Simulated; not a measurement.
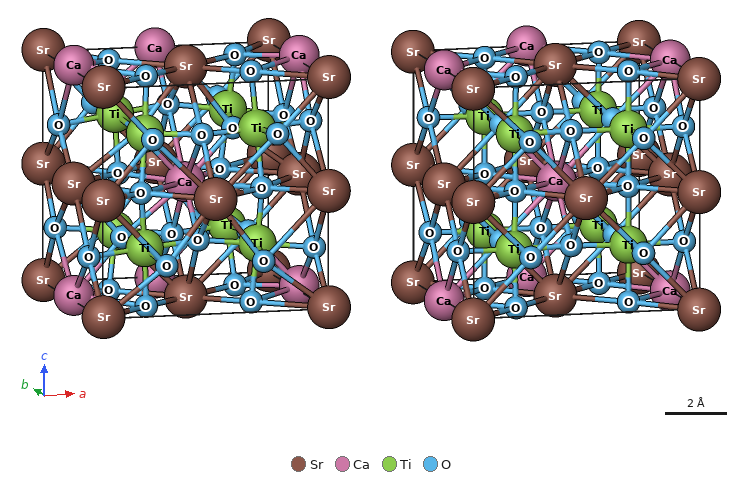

Two geometries of solid Sr5Ca3Ti8O24 (a generated structure), drawn at one scale. One is the start of a relaxation, the other its converged end. A ball-and-stick model of the cell of the calculation, seen slightly off an axis.

All numbers below come from DFT, PBEsol, PAW, plane waves. (plane-wave cutoff 420 eV; k-point mesh 1 × 1 × 1; mesh shifted by (0.25, 0.25, 0.25); no spin polarisation; cell relaxed at fixed shape; force threshold 0.03 eV/Å; at most 80 steps)

> Which one is relaxed?

The left one is the relaxed one. The energy falls by 0.928 eV per cell of the calculation in 13 geometry steps. Largest force component: 1.4 eV/Å at the start, 0.024 eV/Å at the end. Pressure: 0.30 GPa at the start and −0.04 GPa at the end. The largest move relative to the cell is that of an O atom, 0.40 Å roughly along [−1 0 −1]. By element the largest moves are O 0.40 Å, Ca 0.23 Å, Ti 0.10 Å, Sr 0.10 Å. Cell: a = b = c 7.745 → 7.728 Å (−0.2 %). Volume −0.6 %. Some distances before and after: Ca–O 2.709 → 3.235 Å, Ca–O 2.732 → 3.255 Å, Ca–O 2.737 → 3.209 Å, Ca–O 2.735 → 3.173 Å. Among the angles between lasting bonds that change: Ti–O–Ti 179.3° → 154.0°, Ti–O–Ti 179.9° → 155.0°, Ti–O–Ti 179.4° → 156.2°. The space group stays P1 (No. 1). Cost: 15 s on 1 × NVIDIA H100 80GB HBM3 with 4 threads of AMD EPYC 7R13 Processor, peak memory 1.3 GiB.
